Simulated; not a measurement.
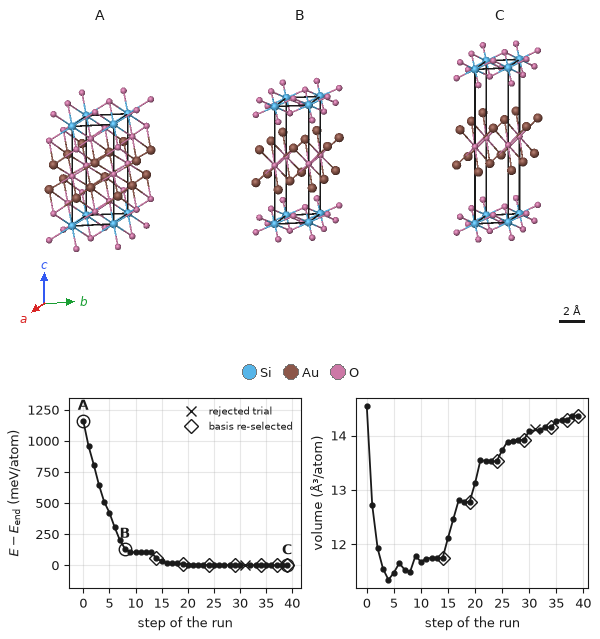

Frames of a relaxation of a crystal of SiAu$_{2}$O$_{3}$ (built on the CaSm2S3-164 type type), marked on the history of the run. The picture is a ball-and-stick view of the cell of the calculation, seen slightly off an axis.

Theory: DFT, PBEsol, plane waves, PAW.

Input file:
```yaml
crystal:
  lattice:
    - [3.45226184, 0.0, 0.0]
    - [-1.72613092, 2.98974646, 0.0]
    - [0.0, 0.0, 8.45033656]
  atoms:
    - { symbol: Si, position: [0.0, 0.0, 0.0] }
    - { symbol: Au, position: [0.33333333, 0.66666667, 0.65599429] }
    - { symbol: Au, position: [0.66666667, 0.33333333, 0.34400571] }
    - { symbol: O, position: [0.33333333, 0.66666667, 0.16590221] }
    - { symbol: O, position: [0.66666667, 0.33333333, 0.83409779] }
    - { symbol: O, position: [0.0, 0.0, 0.5] }
kpoints:
  mp_grid: { grid: [9, 9, 4] }
hamiltonian:
  xc: pbesol
scf:
  occupations: { method: fermi_dirac, width: 0.03 }
relax:
  f_tol: 0.01
  cell: {}
  max_steps: 120
```

Run as
```bash
dft run input.yaml --threads 2 --pin off --max-ram 2211MiB --backend cpu --events-out ev --progress --plain --runs-dir out
```

Describe the path.

After 31 accepted moves (39 points after the start) the energy has fallen by 1162 meV per atom. Largest force component: 1.2 eV/Å at the start, 0.001 eV/Å at the end. The pressure goes from −17.35 to 0.02 GPa. The line search rejected the trial step at point 31 of the run. The SCF was repeated 7 times at an unchanged geometry on a basis and grid sized afresh for the cell, which shifted the energy by 47.3 meV per atom at most. The largest moves relative to the cell, 1.28 Å, are those of O4 and O5. O4 goes along −c. By element the largest moves are O 1.28 Å, Au 0.33 Å. Si stays in place. Cell: a = b 3.452 → 2.756 Å (−20.2 %), c 8.450 → 13.105 Å (+55.1 %). Volume −1.2 %. Near-neighbour distances that change, for instance: Au2–O5 2.498 → 4.253 Å, Si1–Si1 3.452 → 2.756 Å, Si1–O4 2.437 → 1.823 Å, Au2–O6 2.390 → 2.342 Å. Among the angles between lasting bonds that change: Au2–O6–Au3 87.5° → 107.9°, O6–Au2–O6 92.5° → 72.1°, Au2–O6–Au2 92.5° → 72.1°. The space group stays P-3m1 (No. 164). Cost: 110 s on 2 threads of Arm Neoverse V2, with other jobs on the host, peak memory 0.43 GiB. From step 0 to 8: O atoms move most (0.81 Å), volume −20.9 %, energy −1029 meV per atom. From step 8 to 39: Au atoms move most (0.42 Å), volume +25.0 %, energy −133 meV per atom.

| step | E − E(0), meV/atom | largest force component, eV/Å | pressure, GPa | volume, Å³/atom | note |
| --- | --- | --- | --- | --- | --- |
| 0 | 0.00 | 1.2215 | -17.35 | 14.537 |  |
| 1 | -201.36 | 1.8963 | -5.57 | 12.725 |  |
| 2 | -351.58 | 2.3132 | -0.05 | 11.928 |  |
| 3 | -515.36 | 1.8697 | 1.89 | 11.551 |  |
| 4 | -650.48 | 0.6040 | 5.14 | 11.349 |  |
| 5 | -737.76 | 1.6342 | 4.06 | 11.479 |  |
| 6 | -854.40 | 0.6322 | -0.25 | 11.656 |  |
| 7 | -958.75 | 0.5229 | 1.29 | 11.534 |  |
| 8 | -1029.13 | 0.1451 | 2.35 | 11.495 |  |
| 9 | -1054.33 | 0.2507 | -1.60 | 11.791 |  |
| 10 | -1057.26 | 0.0639 | 0.76 | 11.679 |  |
| 12 | -1057.49 | 0.0079 | -0.05 | 11.750 |  |
| 13 | -1057.50 | 0.0004 | 0.00 | 11.747 |  |
| 15 | -1130.30 | 0.0598 | 1.84 | 12.117 |  |
| 16 | -1142.11 | 0.0559 | 1.22 | 12.472 |  |
| 18 | -1143.64 | 0.0017 | -0.01 | 12.781 |  |
| 19 | -1154.20 | 0.0030 | 1.10 | 12.781 | same geometry, new basis |
| 21 | -1156.32 | 0.0456 | 0.12 | 13.548 |  |
| 22 | -1156.41 | 0.0154 | -0.05 | 13.533 |  |
| 24 | -1160.48 | 0.0045 | 0.16 | 13.527 | same geometry, new basis |
| 25 | -1160.39 | 0.0047 | 0.10 | 13.730 |  |
| 27 | -1159.92 | 0.0005 | 0.00 | 13.904 |  |
| 28 | -1159.86 | 0.0002 | 0.01 | 13.920 |  |
| 30 | -1161.06 | 0.0039 | 0.02 | 14.085 |  |
| 31 | -1160.91 | 0.0440 | -0.10 | 14.129 | rejected |
| 33 | -1160.85 | 0.0005 | 0.00 | 14.152 |  |
| 34 | -1161.68 | 0.0013 | 0.02 | 14.152 | same geometry, new basis |
| 36 | -1161.30 | 0.0004 | 0.00 | 14.291 |  |
| 37 | -1161.71 | 0.0011 | 0.01 | 14.291 | same geometry, new basis |
| 39 | -1161.75 | 0.0010 | 0.02 | 14.367 | same geometry, new basis |
